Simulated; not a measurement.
# Which axis? Three views of HfO₂

HfO₂ (space group P3̄m1, No. 164), with a = 3.219 Å and c = 5.174 Å. This is the relaxed structure, by PBEsol.

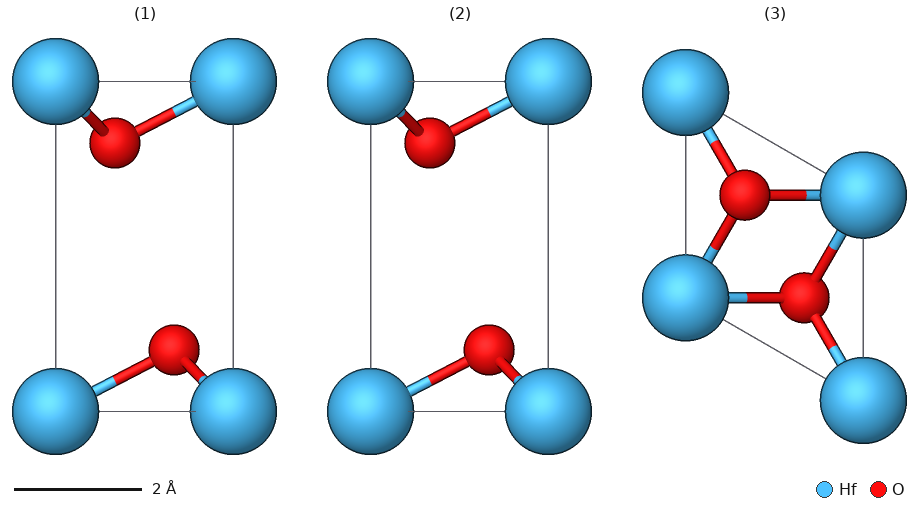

**Which panel looks down c?** Panel (3). Down c the outline of a hexagonal cell is a rhombus with angles of 60° and 120°, 3.22 Å on a side. The other two show rectangles of 2.79 by 5.17 Å, since a and b make an angle of 120° and so one of them is seen foreshortened.

Atoms that lie behind one another merge in such a view: the 10 balls drawn show at 6 places down a, 6 places down b and 6 places down c.

The structure was constructed for the calculation and doesn't come from an experiment.

Measured cost: 8 s on 2 threads of Arm Neoverse V1, shared host (cell relaxation, PBEsol, HfO2, 3 atoms, k-mesh 9×9×6, cutoff 420 eV).
